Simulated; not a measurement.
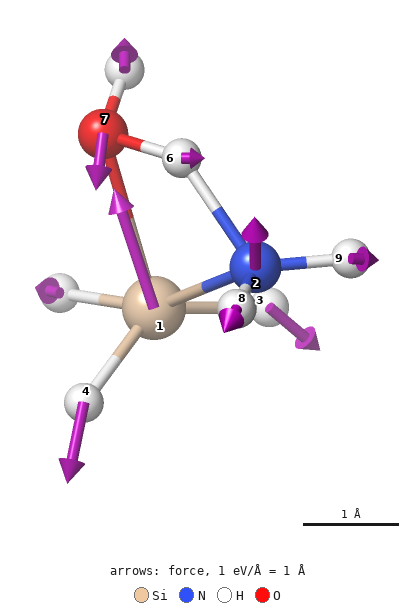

Starting geometry of SiNH7O with the computed forces as purple arrows. Style: ball-and-stick. Shown from a free direction.

The reaction that was planned forms Si1–O7, N2–H6 and breaks Si1–N2, H6–O7 (atoms numbered from 1 in input order).

Method: RKS PBE0-D4/def2-SVP.

The input:
```yaml
crystal:
  periodic: [false, false, false]
  atoms:
    - {symbol: Si, position_ang: [-0.796800, 0.083300, -0.404300]}
    - {symbol: N, position_ang: [0.270300, -0.631000, 1.001300]}
    - {symbol: H, position_ang: [-0.770400, -1.230900, -1.072400]}
    - {symbol: H, position_ang: [-1.663400, 0.754600, 0.567200]}
    - {symbol: H, position_ang: [-1.185400, 0.888400, -1.613200]}
    - {symbol: H, position_ang: [1.105300, 0.283300, 0.337000]}
    - {symbol: O, position_ang: [0.962600, 1.016400, -0.488600]}
    - {symbol: H, position_ang: [0.073600, -0.369100, 1.957100]}
    - {symbol: H, position_ang: [0.546200, -1.603500, 0.996700]}
    - {symbol: H, position_ang: [1.458200, 0.808400, -1.280800]}
basis:
  gaussian: {orbitals: def2-SVP}
hamiltonian: {xc: pbe0, dispersion: d4}
relax: {f_tol: 0.04, max_steps: 150, escape_saddle: false, constraints: [{distance: [0, 6]}, {distance: [1, 5]}, {distance: [0, 1]}, {distance: [5, 6]}]}
```

Command:
```bash
dft run in.yaml --threads 2 --pin off --events-out ev --progress --plain --max-ram 4352MiB
```

Is this structure relaxed? If not, where do the atoms go?

Answer. It isn't relaxed: the largest force vector, on Si1, is 1.34 eV/Å. The final displacements have little in common with the starting forces (cosine between the two patterns −0.03). The atom that moves furthest after the best rigid fit is H3 (1.31 Å). By element the largest moves are H 1.31 Å, O 0.40 Å, N 0.28 Å, Si 0.06 Å. Among the contacts that change: Si1–H3 1.475 → 1.530 Å, Si1–H4 1.465 → 1.492 Å, N2–H8 1.010 → 1.021 Å, O7–H10 0.957 → 0.964 Å. Among the angles between lasting bonds that change: H3–Si1–O7 112.5° → 170.0°, N2–Si1–H5 159.9° → 116.7°, H3–Si1–H4 136.0° → 99.4°. Over 14 accepted moves (16 points after the start) the energy falls by 11.1 kcal/mol. Largest force component left free by the constraints: 0.79 eV/Å at the start, 0.018 eV/Å at the end. The line search rejected the trial steps at points 12, 15 of the run, counted from 0.

Timing: the PBE0-D4/def2-SVP run behind this (10 atoms in its input) took 23 s of wall time on 2 threads of Arm Neoverse V2. The host was shared with other jobs. The program was a development build.
